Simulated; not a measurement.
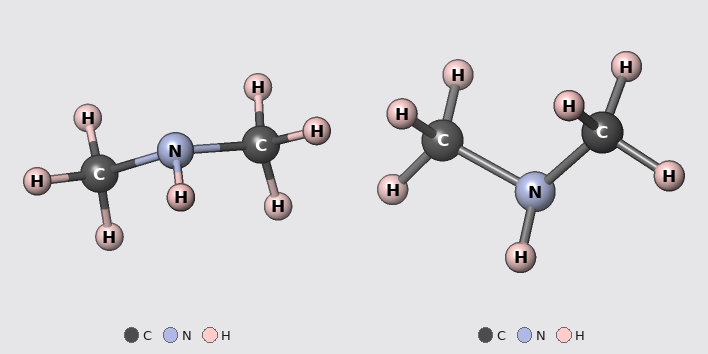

Two views of one molecule.

The geometry was computed by an optimisation with PBE0-D4/def2-TZVP. No frequency run is at hand to confirm it as a minimum.

**Give the formula.**

C2H7N, 10 atoms: 2 carbon, 7 hydrogen and 1 nitrogen.

**How many bonds of each kind are drawn?**

6 C–H, 2 C–N, 1 N–H. Sticks follow a distance rule.

**How many atoms are distinct by symmetry?**

6: 2 C, 1 N, 2 H, 2 H, 2 H, 1 H.

More results for the same structure follow; atom numbers are the same in all pictures, views and colours differ.

**Shape**

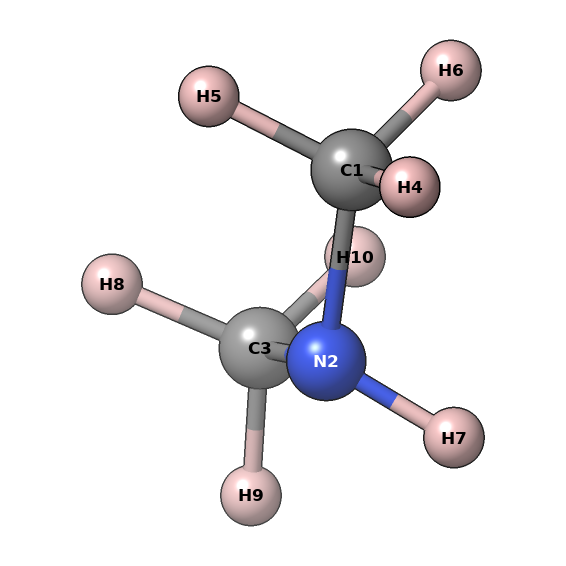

C3 lies behind N2. The molecule seen a little off the N2–C3 bond, N2 in front. Atoms fade into the background with distance from the viewer. No frequency run is at hand to confirm it as a minimum.

**What is the torsion angle C1–N2–C3–H8? The sign is positive where the front bond must turn clockwise to cover the back bond.**

−65°, synclinal (gauche).

**Dipole moment**

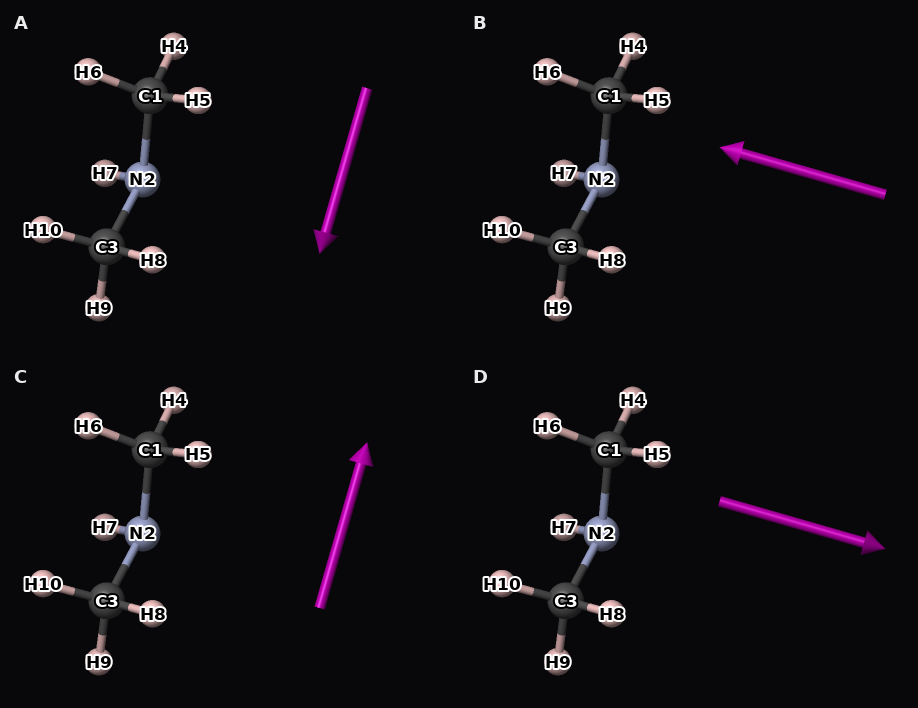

The same molecule four times, each with an arrow. No frequency run is at hand to confirm it as a minimum. Method: RKS PBE0-D4/def2-TZVP.

**Which arrow points along the dipole moment, from the negative to the positive end?**

B. The dipole moment is 0.96 D; it points from the side of H5, H8 to the side of H6, H10 (the outermost atoms at the two ends).

**Electronic properties**

No frequency run is at hand to confirm it as a minimum. Level of theory: RKS PBE0-D4/def2-TZVPPD.

Computed properties:

- HOMO energy (Kohn–Sham orbital): −6.41 eV
- LUMO energy (Kohn–Sham orbital): 0.41 eV
- HOMO–LUMO gap: 6.82 eV
- dispersion correction: −9.7 kJ/mol

**Charges**

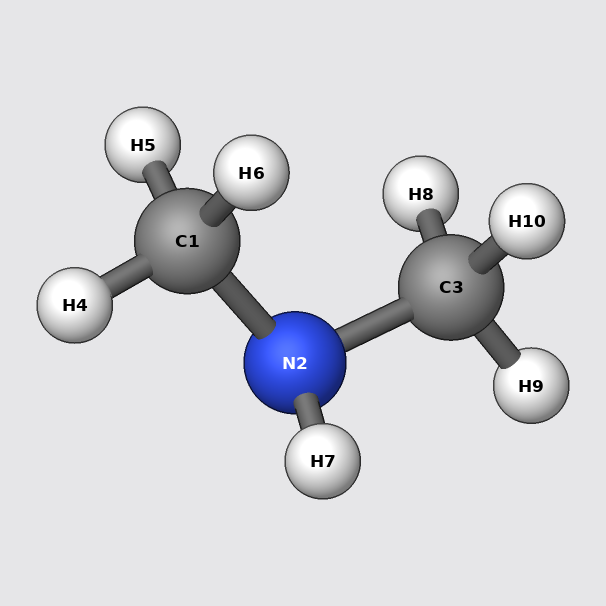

The questions are on Mulliken charges. No frequency run is at hand to confirm it as a minimum. Method: RKS PBE0-D4/def2-TZVP.

**Which atom carries the highest charge (most positive or least negative)?**

H7 (0.20 e).

**And the lowest?**

N2 (−0.32 e).

Give the Mulliken charges atom by atom.

| atom | value (e) |
| --- | --- |
| C1 | −0.28 |
| N2 | −0.32 |
| C3 | −0.28 |
| H4 | 0.13 |
| H5 | 0.12 |
| H6 | 0.10 |
| H7 | 0.20 |
| H8 | 0.12 |
| H9 | 0.13 |
| H10 | 0.10 |

Mulliken values depend strongly on the basis set and can even reverse the polarity of a bond.

Wall times with 10 atoms in the input: PBE0-D4/def2-TZVPPD, 3.6 s; PBE0-D4/def2-TZVP relaxation, 15 s. They ran on 2 threads (processor not recorded). Launch command: `dft run in.yaml --threads 2 --pin off --events-out ev --progress --plain --max-ram 32768MiB --backend cpu`. The times give a sense of scale, and aren't a controlled comparison. The program was a development build.
